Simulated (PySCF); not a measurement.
**CO, SMILES `[C-]#[O+]`: what the electrons do**

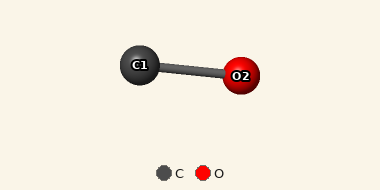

The molecule, with its atoms numbered as below. No frequency check shows the geometry to be a minimum.

Cartesian coordinates (Å):

```
C1       0.6442    0.0000    0.0000
O2      -0.4831    0.0000    0.0000
```

## 1. Bonding charge

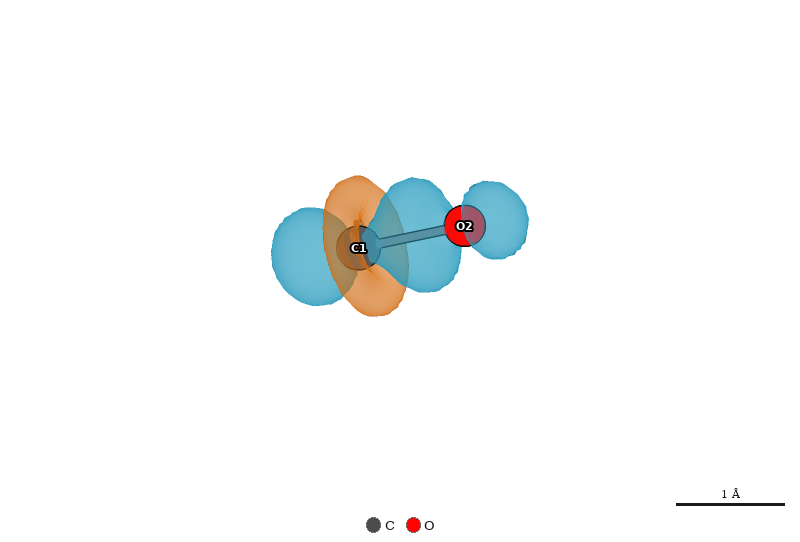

Deformation density (molecule less spherical, spin-averaged free atoms at the same positions), surfaces at ±0.15 e/Å³; light blue: gain, orange: loss.

PySCF calculation, CAM-B3LYP/6-311G**, gas phase; geometry: GFN2-xTB.

> Describe the bonding that the map shows.

C1–O2: +0.83 e/Å³ at the bond critical point (bond length 1.13 Å, Mayer order 2.4). In all, 0.5 electrons gather in the regions of gain relative to the promolecule.

## 2. Bond critical points

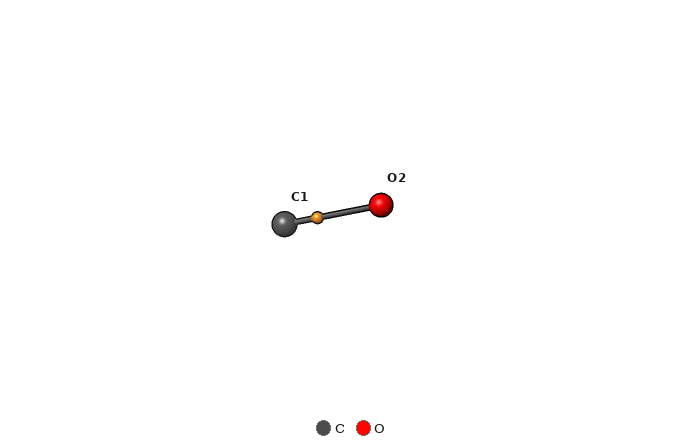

Molecular graph of the electron density (QTAIM): bond paths, bond critical points (orange), ring points (yellow, if any); weak paths are dashed.

> How many critical points of each kind are there, and does the count close?

2 nuclei, 1 bond, 0 ring and 0 cage critical points: 2 − 1 + 0 − 0 = 1, as the Poincaré–Hopf relation requires.

> Give the properties at the bond critical points.

```
 bond  length (Å)  ρ (a.u.)  ∇²ρ (a.u.)     ε  H (a.u.)
C1–O2       1.127     0.489       +0.62  0.00    −0.865
```

> What kind of interaction is C1–O2?

Polar or intermediate (positive Laplacian, negative energy density H): ρ = 0.489, ∇²ρ = +0.62, H = −0.865 a.u.

## 3. Local ionisation energy

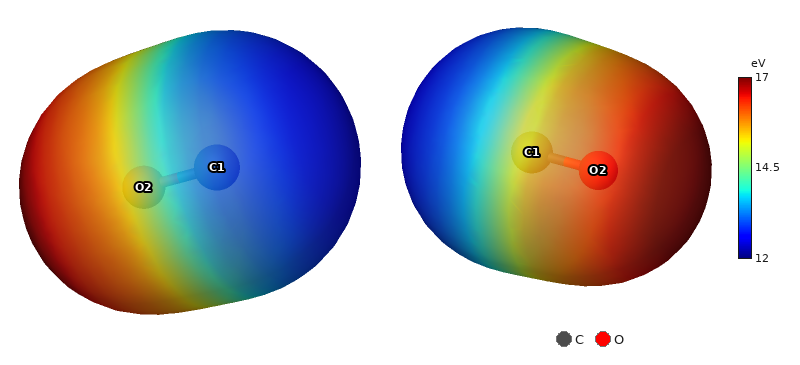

Average local ionisation energy on the surface of electron density 0.001 a.u. (back view left, front view right).

> Locate the minima of the map.

The lowest value is 12.5 eV, 2.0 Å from C1. For comparison, the highest occupied orbital lies at −12.2 eV.

> What volume does the surface enclose, and what is the dipole moment?

About 38 Å³; the dipole moment is 0.1 D.

## 4. In an electric field

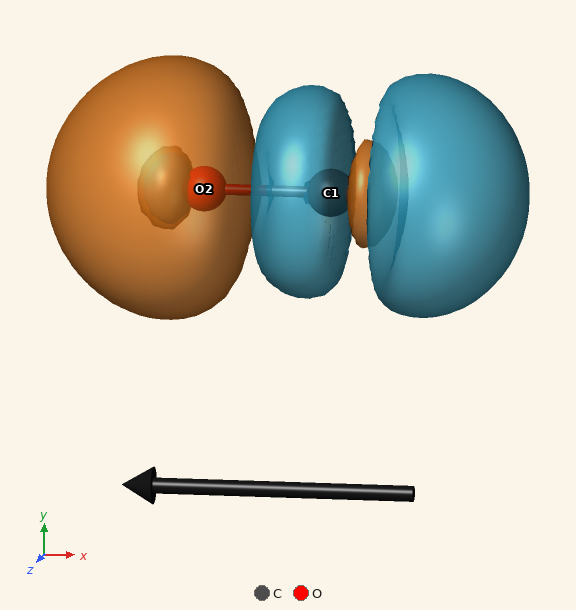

Change of the electron density in a uniform field of 0.51 V/Å along −x (arrow), surfaces at ±0.002 e/Å³ (light blue: gain, orange: loss).

PySCF calculation, PBE/def2-SVPD, gas phase; geometry: GFN2-xTB.

> What dipole is induced, and what polarisability does it imply?

The induced dipole is 0.40 D (along the field); α along this axis, from the fields in both directions, is 16 bohr³ (2.3 Å³).

> Which atoms gain and lose the most charge?

Electrons gather most on C1 (Hirshfeld charge changes by −0.032 e) and leave O2 most (+0.032 e); 0.041 electrons are displaced in all.

## 5. Localised orbitals

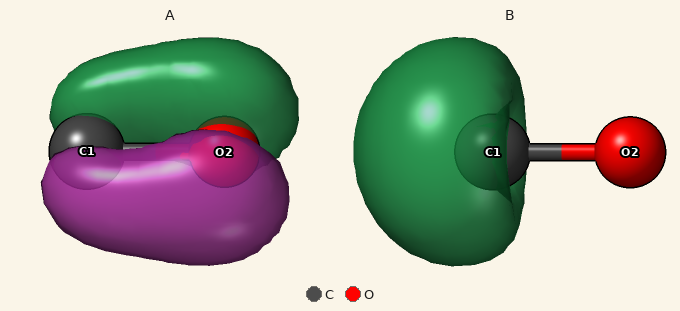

Intrinsic bond orbitals (IBO), occupied; each surface holds about 70 % of the orbital's density. Energies are diagonal elements of the Fock matrix.

Level of theory: LDA (SVWN)/6-311+G** (PySCF), at a geometry from GFN2-xTB.

> What does each orbital represent in a Lewis picture?

By panel:
- A: π bond O2–C1 (O2 71 %, C1 29 %; −12.2 eV)
- B: lone pair on C1 (sp0.4-type) (C1 100 %; −10.0 eV)

Cost: 3 timed runs behind this (inputs of 2 atoms) took 1.2 to 2.6 s of wall time each, on one thread of Arm Neoverse V2. The hosts were shared, so the times are rough.
